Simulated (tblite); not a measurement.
```xyz
23
charge 0, multiplicity 1
B    -2.2393   -0.9717   -0.3905
C    -1.5796   -0.5805    0.9715
C    -0.7487    0.4290    0.2086
C    -1.3137    1.8212    0.1305
C     0.4315    0.1402   -0.3665
C     1.2175    1.2060   -1.0783
C     1.1108   -1.1987   -0.2791
C     2.1445   -1.2016    0.8512
H    -1.8222   -1.8652   -1.0206
H    -3.1336   -0.3437   -0.8119
H    -2.1948   -0.0749    1.7104
H    -0.9668   -1.3223    1.4732
H    -1.3195    2.1918   -0.8939
H    -0.7093    2.5068    0.7272
H    -2.3310    1.8468    0.5092
H     0.6947    1.5264   -1.9807
H     2.1984    0.8383   -1.3680
H     1.3497    2.0860   -0.4493
H     1.6167   -1.4065   -1.2254
H     0.3895   -1.9946   -0.1082
H     1.6587   -1.0187    1.8069
H     2.6521   -2.1624    0.8987
H     2.8896   -0.4247    0.6951
```

Work out the structure from the coordinates.

Formula C7H15B. SMILES: `BC/C(C)=C(/C)CC`. It has no ring. Among its groups: alkene, B–H bond. This geometry has C1 symmetry. Coordination, clear cases only: 1 B trigonal planar; 2 C trigonal planar; 4 C tetrahedral.

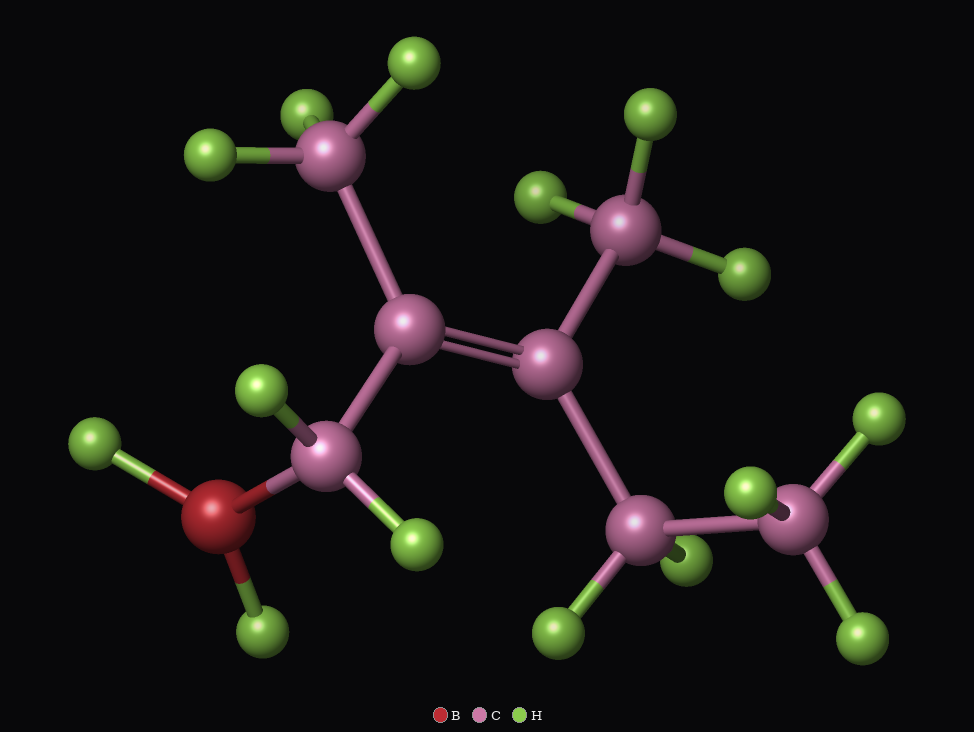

(Drawn from a calculation with tblite.)

Cost: the GFN2-xTB harmonic vibrations run behind this (23 atoms in its input) took 0.69 s of wall time on one thread of Arm Neoverse V2, with a peak memory of 0.18 GiB. The host was shared with other jobs, which can slow a run.
